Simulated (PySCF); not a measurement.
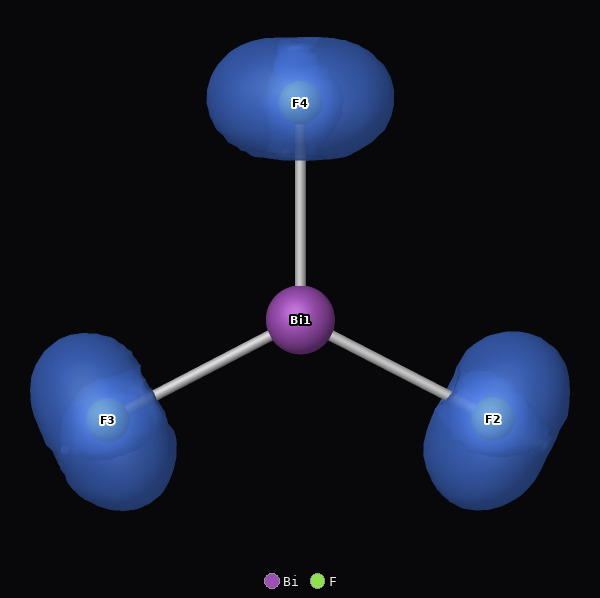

Figure 1: BiF$_{3}$ (charge +2). Isosurface of the ELF at 0.75 (blue), seen across its widest extent. Only the valence region is drawn (cores and ρ < 0.01 e/Å³ removed).

Core potentials replace the inner electrons of Bi.

Computed with PySCF 2.14.0, RKS TPSS, Bi def2-SVP with ECP60, F def2-SVP; non-relativistic Hamiltonian with scalar-relativistic core potentials where named; density fitting.

Input file:

```
mol = gto.M(atom='''
Bi     0.30926    -0.00000     0.00000
F     -0.60658     0.00000     1.77243
F     -0.60658    -0.00000    -1.77243
F      2.30447     0.00000    -0.00000''',
    basis={'Bi': 'def2-SVP', 'F': 'def2-SVP'},
    ecp={'Bi': 'def2-SVP'},
    charge=2, spin=0)
mf = dft.RKS(mol, xc='TPSS')
mf.grids.atom_grid = (75, 302)  # f atoms: at least (60, 302), unpruned
mf = mf.density_fit()  # Bi def2-universal-JKFIT, F def2-universal-JKFIT
mf.conv_tol = 1e-09; mf.max_cycle = 55
mf.kernel(dm0)
```

Run with:

```sh
OMP_NUM_THREADS=2 python run.py
```

Describe the localisation domains.

The surface consists of three regions wrapped around F (the valence shell of each).

Values along some short contacts:
Bi–F (2.00 Å): the ELF is about 0.20 at the midpoint.

Run time: the PySCF run behind this (4 atoms in its input) took 6.9 s on 2 threads of Arm Neoverse V1. The host was shared with other jobs, which can slow a run.
